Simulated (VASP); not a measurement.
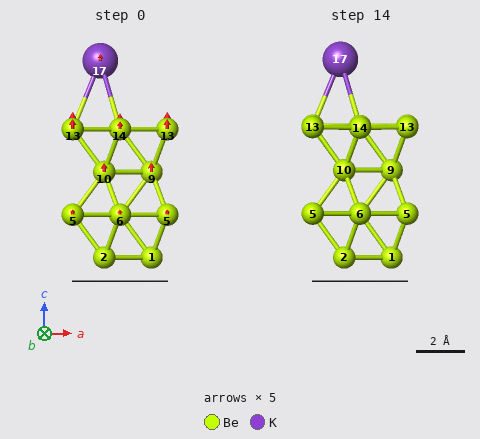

The structure of a slab of composition KBe₁₆ before (left) and after (right) a relaxation, at one scale. The red arrows give the displacements, 5 times their true length.

A ball-and-stick model of the 1 × 2 repeat of the cell, outlined in the plane, without the vacuum, seen along the b axis.

The run lets the atoms move in a fixed cell. 4 atoms are held fixed.

Computed with Kohn-Sham DFT of a periodic cell, PBEsol, VASP PAW PBE potentials, recommended in VASP 6.6.1.

The input:
```
SYSTEM = KBe16
PREC = Accurate
ENCUT = 520
EDIFF = 1E-7
ISMEAR = -1
SIGMA = 0.15
LREAL = Auto
LASPH = .TRUE.
NELM = 100
ALGO = Fast
ISIF = 2
LWAVE = .FALSE.
LCHARG = .FALSE.
GGA = PS
IBRION = 2
NSW = 80
EDIFFG = -0.03
```

Run as
```bash
cat potpaw_PBE.64/Be/POTCAR potpaw_PBE.64/K_sv/POTCAR > POTCAR
mpirun -np 1 vasp_std > vasp.out
```

Describe what moved and what it gained.

Answer. The largest move is that of a Be atom, 0.15 Å along the normal (+c). By element the largest moves are Be 0.15 Å, K 0.06 Å. The cell stays as it was. Among the contacts that change: Be–K 3.569 → 3.495 Å, Be–K 3.415 → 3.353 Å, Be–Be 2.229 → 2.286 Å, Be–Be 2.229 → 2.265 Å. Over 14 geometry steps the energy falls by 0.170 eV per cell of the calculation. Largest force component: 0.38 eV/Å at the start, 0.028 eV/Å at the end. It ran on 1 thread of AMD EPYC 9R45 96-Core Processor (Zen 5), on a shared host.

Time and hardware: the PBEsol relaxation behind this (17 atoms in its input) took 33 min on one MPI rank of AMD EPYC 9R45 (Zen 5). The machine was shared with other jobs.
